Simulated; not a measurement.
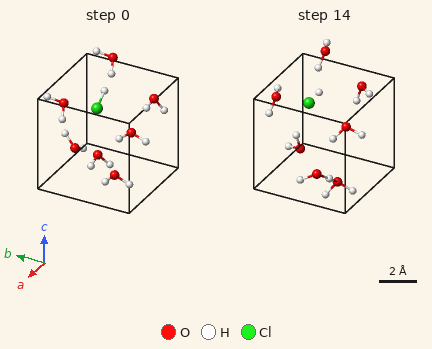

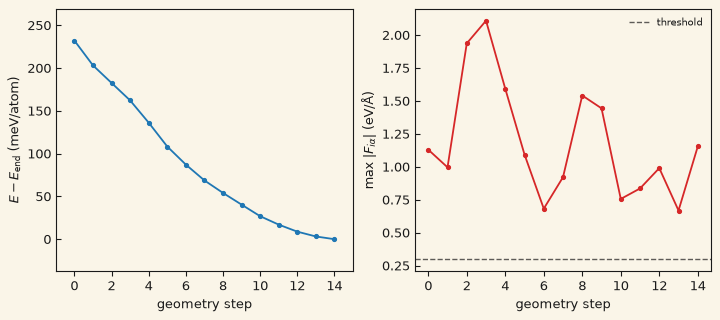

First and last geometry of a relaxation of an amorphous cell of composition H13ClO6, with the history of the run. The picture is a ball-and-stick view of the cell of the calculation, seen from a free direction.

The cell holds 6 H2O + 1 HCl. The run prepares the start of a later molecular dynamics calculation, from a guessed geometry.

All numbers below come from an electronic-structure code, DFT PBEsol, scalar-relativistic, plane waves, PAW. Settings: plane-wave cutoff 420 eV; k-point mesh 1 × 1 × 1; occupations fermi dirac; smearing width 0.05 eV; no spin polarisation; atoms relaxed in a fixed cell; force threshold 0.3 eV/Å; at most 15 steps.

> What do the curves and the structures tell?

The relaxation stopped without meeting its thresholds, so the last structure isn't shown to be converged. It used up its limit of 15 steps. Over 14 geometry steps the energy falls by 232 meV per atom. Largest force component: 1.1 eV/Å at the start, 1.2 eV/Å at the end. The atom that moves furthest is an H atom (1.41 Å along [1 3 1]). By element the largest moves are H 1.41 Å, O 1.15 Å, Cl 0.47 Å. The cell doesn't change. Among the contacts that change: H–O 2.746 → 1.373 Å, H–O 2.249 → 1.012 Å, Cl–H 1.280 → 2.005 Å, H–O 0.969 → 1.099 Å. New near contacts form: H–O (2.25 → 1.01 Å). Near contacts open: Cl–H (1.28 → 2.00 Å). Bond angles that change, for instance: H–O–H 104.0° → 98.1°, H–O–H 104.0° → 108.2°, H–O–H 104.0° → 107.0°.

Limits of the set-up: the periodic images lie only 5.7 Å apart, so the values are limited by the cell's size.

Run time: the PBEsol relaxation behind this (20 atoms in its input) lasted 19 s of wall time on one thread of Arm Neoverse V1, with a peak memory of 0.3 GiB. Command: `dft run input.yaml --threads 1 --pin off --max-ram 3072MiB --backend cpu --events-out ev --progress --plain --runs-dir out`. The host was shared, so the time is rough. The program was a development build.
